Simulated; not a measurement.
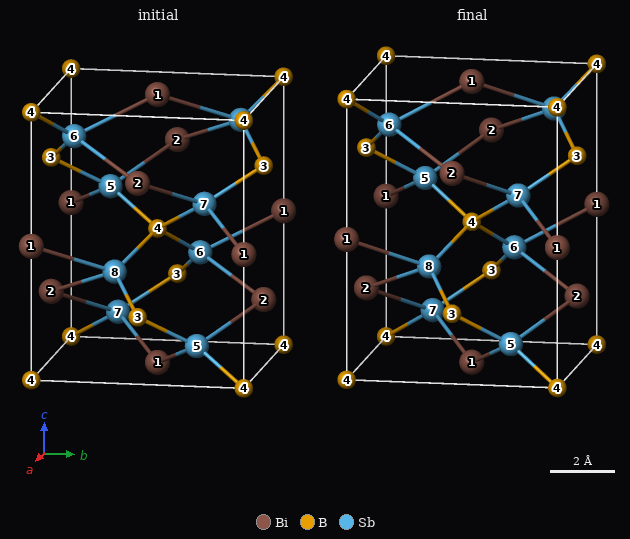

The structure of solid BiBSb₂ (built on the GaCuS2-122 type type) before (left) and after (right) a relaxation, at one scale.

Style: ball-and-stick. Shown: the conventional cell (2 times the calculation's cell), slightly off an axis. Lengths and directions refer to the drawn axes.

The calculation used an electronic-structure code, DFT, r2SCAN+rVV10, plane waves, PAW.

The input:
```yaml
crystal:
  lattice:
    - [-3.3988205959, 3.3988205959, 4.3030071796]
    - [3.3988205959, -3.3988205959, 4.3030071796]
    - [3.3988205959, 3.3988205959, -4.3030071796]
  atoms:
    - { symbol: Bi, position: [0.5, 0.5, 0.0] }
    - { symbol: Bi, position: [0.25, 0.75, 0.5] }
    - { symbol: B, position: [0.75, 0.25, 0.5] }
    - { symbol: B, position: [0.0, 0.0, 0.0] }
    - { symbol: Sb, position: [0.875, 0.9703020162, 0.5953020162] }
    - { symbol: Sb, position: [0.0296979838, 0.625, 0.9046979838] }
    - { symbol: Sb, position: [0.375, 0.2796979838, 0.4046979838] }
    - { symbol: Sb, position: [0.7203020162, 0.125, 0.0953020162] }
kpoints:
  mp_grid: { grid: [6, 6, 6] }
hamiltonian:
  xc: r2scan
  dispersion: rvv10
scf:
  occupations: { method: fermi_dirac, width: 0.03 }
relax:
  f_tol: 0.01
  cell: {}
  max_steps: 120
```

Command:
```bash
dft run input.yaml --threads 4 --pin off --max-ram 4608MiB --backend cpu --events-out ev --progress --plain --runs-dir out
```

What changed between the two?

Answer. Over 6 accepted moves (7 points after the start) the energy falls by 3.1 meV per atom. The largest force component goes from 0.054 to 0.00016 eV/Å. Pressure: 0.99 GPa at the start and 0.00 GPa at the end. At 1 point the geometry stayed and the basis and grid were re-selected for the new cell (energy shift of 0.1 meV per atom at most each time). The atoms keep their places relative to the cell (all moves are under 0.005 Å). The volume changes by +3.0 %, with a = b 6.798 → 6.740 Å (−0.8 %), c 8.606 → 9.018 Å (+4.8 %). Near-neighbour distances that change, for instance: B3–Sb5 2.270 → 2.282 Å, Bi1–Sb5 3.091 → 3.084 Å. Bond angles that change, for instance: Sb5–B4–Sb7 123.4° → 120.8°, Sb5–Bi1–Sb7 139.3° → 137.1°, Bi1–Sb7–B4 126.8° → 124.7°. The space group stays I-42d (No. 122). Cost: 2.8 min on 4 threads of Arm Neoverse V1, on a shared host, peak memory 1.4 GiB.
